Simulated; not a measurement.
# tetragonal PbO monolayer: electron bands in an electric field

Tetragonal PbO monolayer, a = 4.013 Å in the plane. Computed with PBE (a plane-wave cutoff of 420 eV and 12 × 12 × 1 k-points). The field stands at right angles to the layer. Each panel has its zero at its own valence-band top.

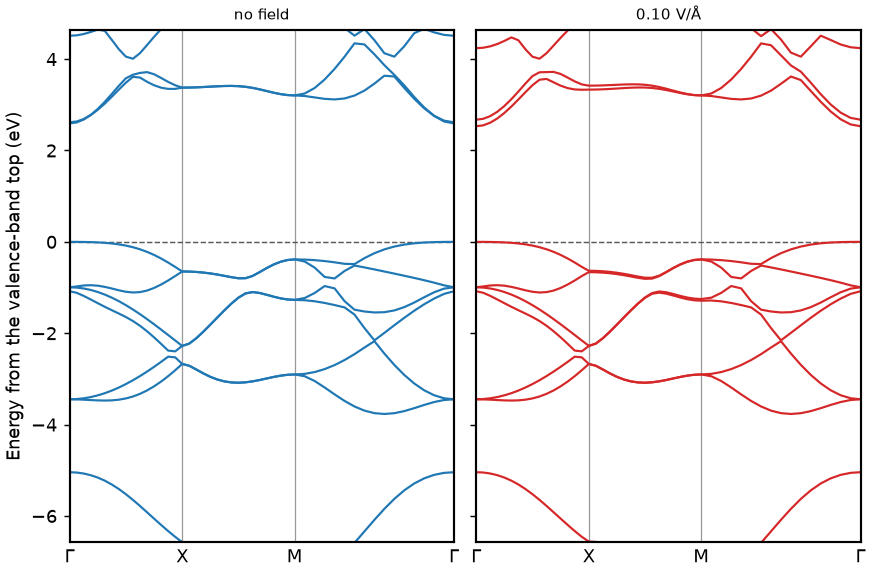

```
   field  gap on the path (eV)  smallest vertical gap (eV)  valence top  conduction bottom
no field                  2.59                        2.59            Γ                  Γ
0.10 V/Å                  2.53                        2.53            Γ                  Γ
```

The gap on this path is largest with no field, 2.59 eV, and smallest with 0.10 V/Å, 2.53 eV. PBE as a rule gives too small a gap, so the measured one is probably larger. Spin–orbit coupling is left out.

Run times and hardware (PBE-D3(BJ), PbO, 4 atoms, k-mesh 12×12×1, cutoff 420 eV), all on 2 threads of Arm Neoverse V1, shared host:

| run | wall time |
| --- | --- |
| SCF, bands and DOS | 22 s |
| SCF and bands | 25 s |
